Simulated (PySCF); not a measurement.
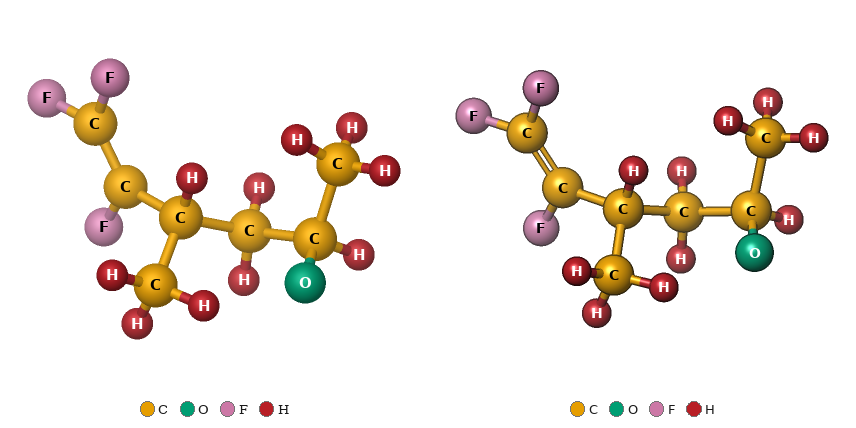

The same structure drawn twice, from different directions.

Charge −1, singlet.

Describe the molecule.

The species is C₇H₁₀F₃O⁻. Its SMILES string is `C[C@@H]([O-])C[C@H](C)C(F)=C(F)F`. It has no ring. Among its groups: alkene, C–F bond. The point group is C1. Coordination: 5 C tetrahedral; 2 C trigonal planar.

The parts below concern this one geometry. Atoms keep their numbers from picture to picture. The geometry was computed by an optimisation with PBE0-D3(BJ)/def2-SVP. No frequency run is at hand to confirm it as a minimum.

## Bond orders

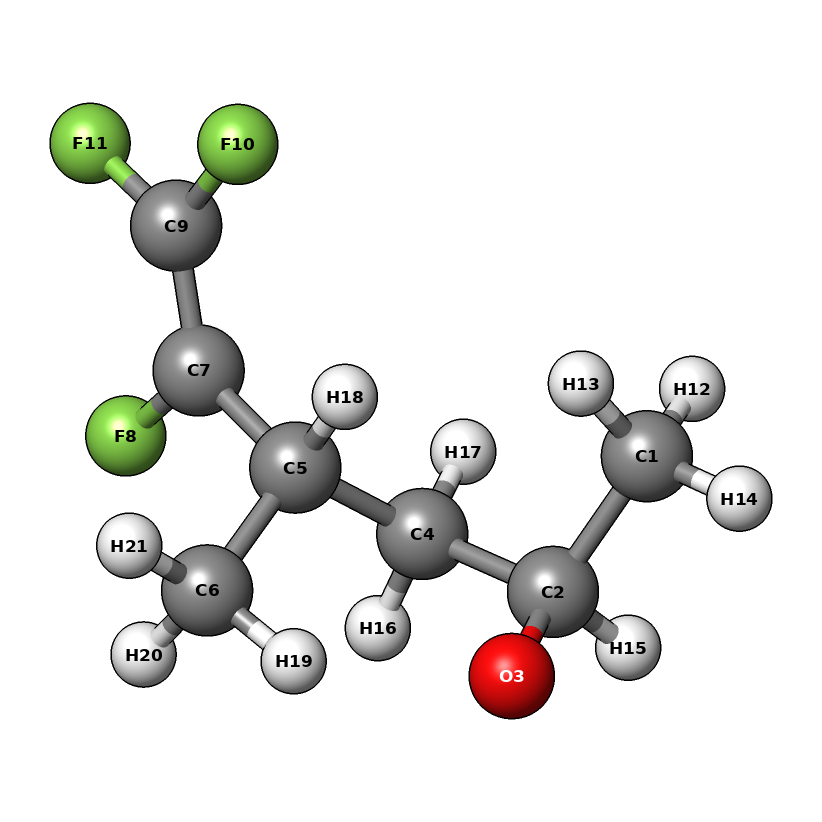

Every bond is drawn as one stick. No frequency run is at hand to confirm it as a minimum. Computed with PBE0/pcSseg-1 in methanol (IEF-PCM) (PySCF 2.14.0).

Which bond between heavy atoms has the highest Mayer bond order?

Answer. C7–C9, 1.76, at a length of 1.332 Å.

List the Mayer bond orders of C1–C2, C2–O3, C2–C4, C4–C5, C5–C6, C5–C7, C7–F8, C7–C9, C9–F10, C9–F11 (bonds between heavy atoms, one of each equivalent set).

```csv
bond,Mayer order,length (Å)
C1–C2,0.95,1.558
C2–O3,1.36,1.314
C2–C4,0.95,1.577
C4–C5,0.94,1.537
C5–C6,1.01,1.531
C5–C7,0.96,1.486
C7–F8,0.92,1.346
C7–C9,1.76,1.332
C9–F10,1.00,1.322
C9–F11,0.98,1.326
```

## Quadrupole coupling

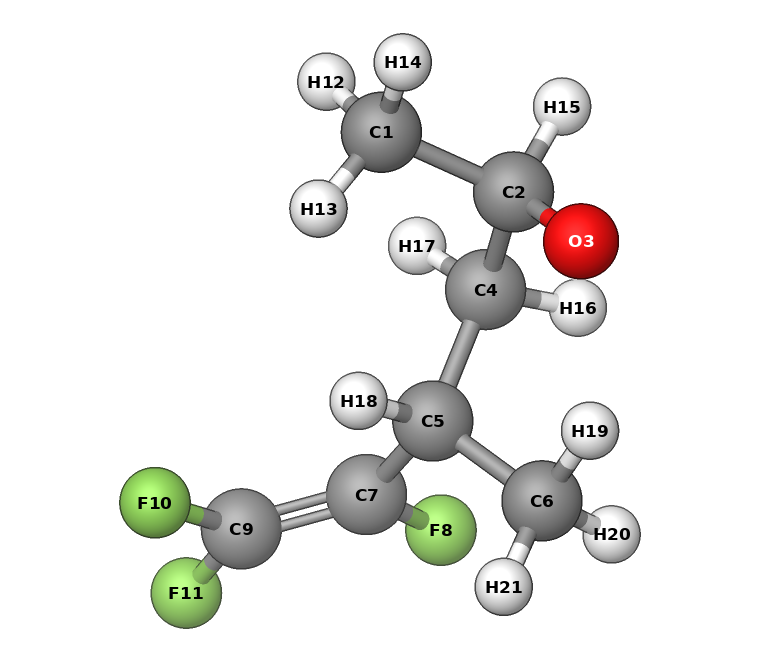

No frequency run is at hand to confirm it as a minimum. Electric field gradients from the ground-state density, PBE0/pcSseg-1 in methanol (IEF-PCM) (PySCF 2.14.0), non-relativistic apart from any core potentials.

Give the largest field-gradient component, the quadrupole coupling constant and the asymmetry for 17O at O3 (Q = −25.6 mb), 2H at H12 (Q = 2.86 mb), 2H at H13 (Q = 2.86 mb), 2H at H14 (Q = 2.86 mb), 2H at H15 (Q = 2.86 mb).

| atom | V_zz (a.u.) | e²qQ/h (MHz) | η |
| --- | --- | --- | --- |
| O3 | 1.667 | −10.03 | 0.07 |
| H12 | 0.284 | 0.191 | 0.01 |
| H13 | 0.291 | 0.196 | 0.03 |
| H14 | 0.300 | 0.201 | 0.02 |
| H15 | 0.219 | 0.147 | 0.01 |

## NMR shielding

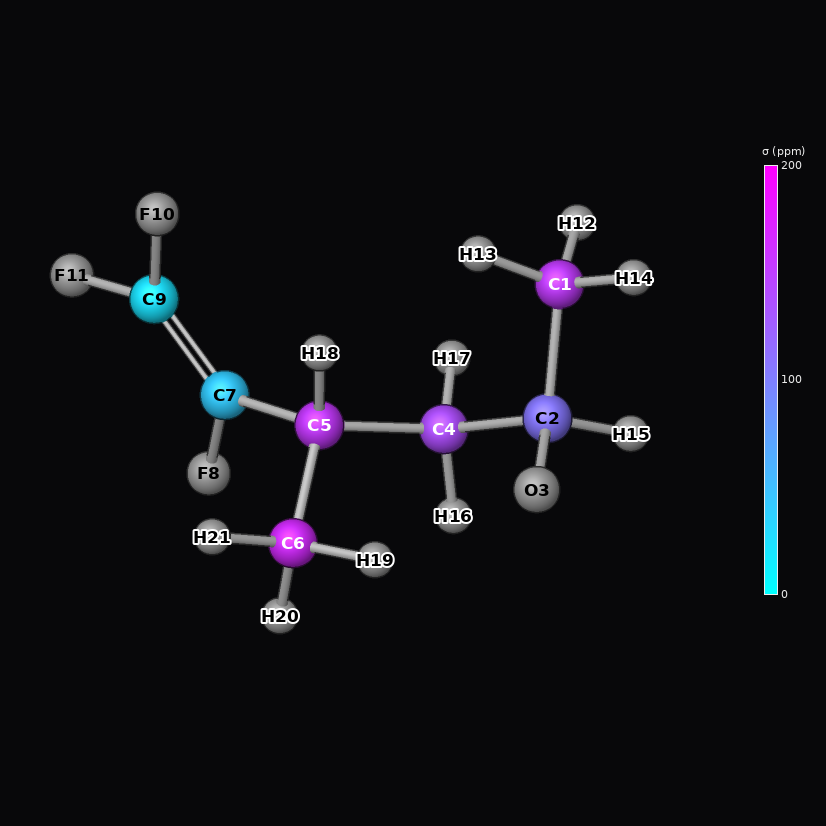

Atoms are coloured by their isotropic NMR shieldings (C only, the others grey). No frequency run is at hand to confirm it as a minimum. Properties computed with GIAO PBE0/pcSseg-1 NMR shielding, non-relativistic, IEF-PCM tetrahydrofuran (PySCF 2.14.0).

List the isotropic NMR shieldings of the C atoms.

```csv
atom,σ (ppm)
C1,152.5
C2,106.2
C4,138.0
C5,155.4
C6,166.2
C7,40.1
C9,22.1
```

Wall-clock times with 21 atoms in the input: PBE0/pcSseg-1 NMR shielding (2 runs), 50 to 54 s each; PBE0-D3(BJ)/def2-SVP geometry optimisation, 7.7 min. They ran on one thread (processor not recorded). Each time covers all that its run computed.
